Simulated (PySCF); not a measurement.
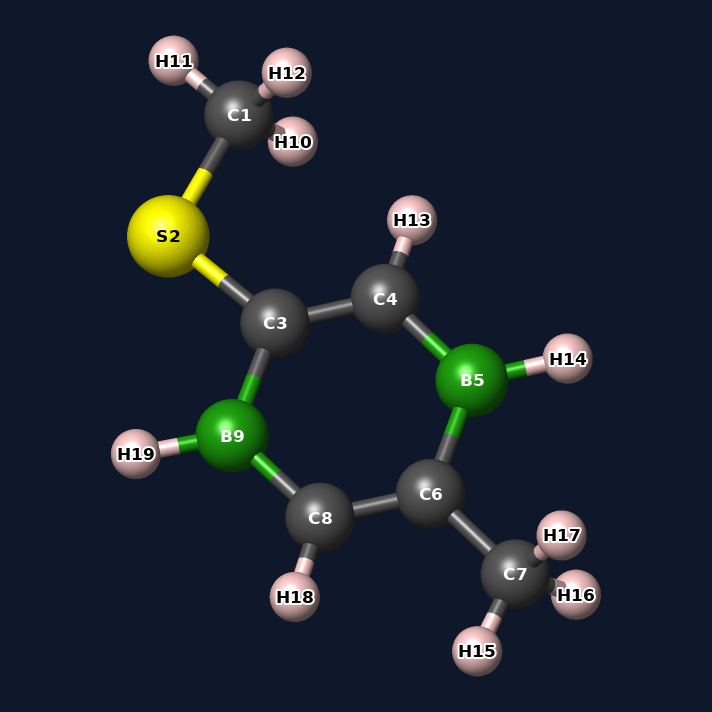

Every bond is drawn as one stick. The computed structure is the end point of a GFN2-xTB optimisation. No frequency run is at hand to confirm it as a minimum. Level of theory: PBE0/pcSseg-1 (PySCF 2.14.0).

Question. Which bond between heavy atoms has the highest Mayer bond order?

Answer. C6–C8, 1.77, at a length of 1.352 Å.

List the Mayer bond orders of C1–S2, S2–C3, C3–C4, C3–B9, C4–B5, B5–C6, C6–C7, C6–C8, C8–B9 (bonds between heavy atoms, one of each equivalent set). Atoms whose distances differ by more than 0.02 Å in this geometry are listed apart.

```json
{"bond": "C1–S2", "Mayer order": "1.00", "length (Å)": "1.821"}
{"bond": "S2–C3", "Mayer order": "1.15", "length (Å)": "1.754"}
{"bond": "C3–C4", "Mayer order": "1.67", "length (Å)": "1.353"}
{"bond": "C3–B9", "Mayer order": "0.86", "length (Å)": "1.570"}
{"bond": "C4–B5", "Mayer order": "1.08", "length (Å)": "1.530"}
{"bond": "B5–C6", "Mayer order": "0.91", "length (Å)": "1.572"}
{"bond": "C6–C7", "Mayer order": "1.08", "length (Å)": "1.498"}
{"bond": "C6–C8", "Mayer order": "1.77", "length (Å)": "1.352"}
{"bond": "C8–B9", "Mayer order": "1.06", "length (Å)": "1.535"}
```

The geometry is semi-empirical. Around B such bond lengths and angles can be off by a tenth of an ångström or more and by several degrees, and values that hang on the shape move with them.

The PBE0/pcSseg-1 NMR shielding run behind this (19 atoms in its input) took 42 s (wall time) on one thread of Arm Neoverse V2, with a peak memory of 0.92 GiB. The host was shared, so the time is rough.
